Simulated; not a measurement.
## 1T-SbSI monolayer: gap against applied field, fitted and tested on a withheld row

System: 1T-SbSI monolayer, 1 I, 1 Sb and 1 S in the cell. Cell as run: a = 4.025, b = 4.025, c = 21.479 Å, angles 90.0, 90.0, 120.0°, 3 atoms. From the study “1T-SbSI monolayer in a perpendicular field”.

Method: plane-wave DFT, PBE-D3(BJ), built-in PAW; response to a field along the normal, atoms held. Semilocal functionals give gaps that are too small, and excitons are not included. The field series itself is without spin-orbit coupling.

The smaller of the gaps on the path and on the k-mesh, counted as 0 under 0.03 eV.

Results; the value marked ? is withheld:

```tsv
applied field (V/Å)	gap (eV)
-0.2	1.6150
-0.1	1.6080
0	1.6007
0.1	1.5931
0.2	1.5853
0.35	?
```

Q: Choose a law, fit it, and give the withheld gap (applied field = 0.35 V/Å).

**Law.** A field shifts band edges to first order where they sit on different layers and to second order through mixing, so the gap is fitted as a parabola in the field. In symbols, E_g = c0 + c1 F + c2 F², with gap in eV.

**Fit.** Least squares on 5 rows gives c0 = 1.60069, c1 = -0.0743 and c2 = -0.013571.

```tsv
applied field (V/Å)	computed	fit	computed − fit
-0.2	1.6150	1.61501	-0.00001
-0.1	1.6080	1.60798	0.00002
0	1.6007	1.60069	0.00001
0.1	1.5931	1.59312	-0.00002
0.2	1.5853	1.58529	0.00001
```

The linear term is -0.0743 eV per V/Å and the quadratic one -0.0136 eV per (V/Å)².

**Prediction.** At applied field = 0.35 V/Å the law predicts 1.57302 eV. The computed value is 1.5729 eV, 0.00012 below the prediction (under 0.1 % of it). The row lies beyond the fitted rows, so this is an extrapolation. The miss is 8.1 times the rms residual of the fit, 0.00002.

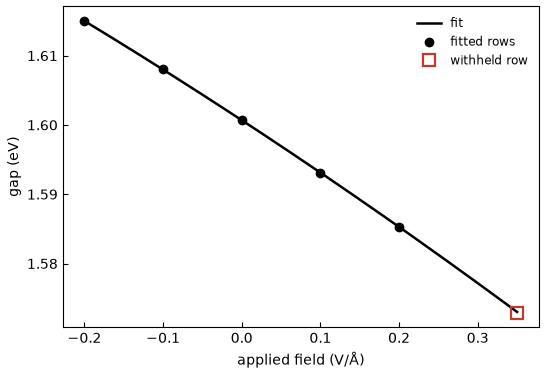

The rows, the fitted law and the withheld row.

Measured cost of this study's runs, whether or not they are used above (PBE-D3(BJ), SbSI, 3 atoms, k-mesh 12×12×1, cutoff 420 eV), all on 4 threads of Arm Neoverse V2, shared host:

| run | runs | wall time |
| --- | --- | --- |
| SCF, bands and DOS | 2 | 11 to 12 s each |
| SCF and bands | 4 | 7.7 to 8.2 s each |

[Logs are printed without paths, hosts, clocks, repeated set-up lines and the standing remarks that a program may print on its own settings, such as how far it seeks lower states.]

[Hosts, paths, dates, database ids (printed as entryN), source tags and the programs' standing remarks are cut or masked in the printed files.]

[Maps of the electrostatic potential energy from the program leave out the sawtooth potential of an applied field or a dipole correction, so their vacuum need not be flat; planar profiles and work functions include it.]
